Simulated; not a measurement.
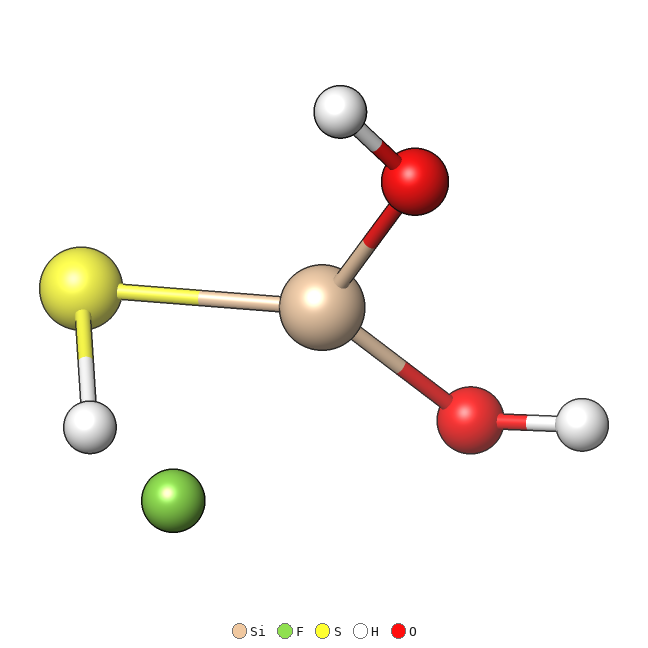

Geometry: start. Properties computed with RKS PBE0-D4/def2-SVP.

Question: Estimate the dipole moment.

Answer: 3.62 D.

Timing: the PBE0-D4/def2-SVP run behind this (8 atoms in its input) needed 38 s (wall time) on 4 threads of Arm Neoverse V1. The host was shared, and the program was a development build.
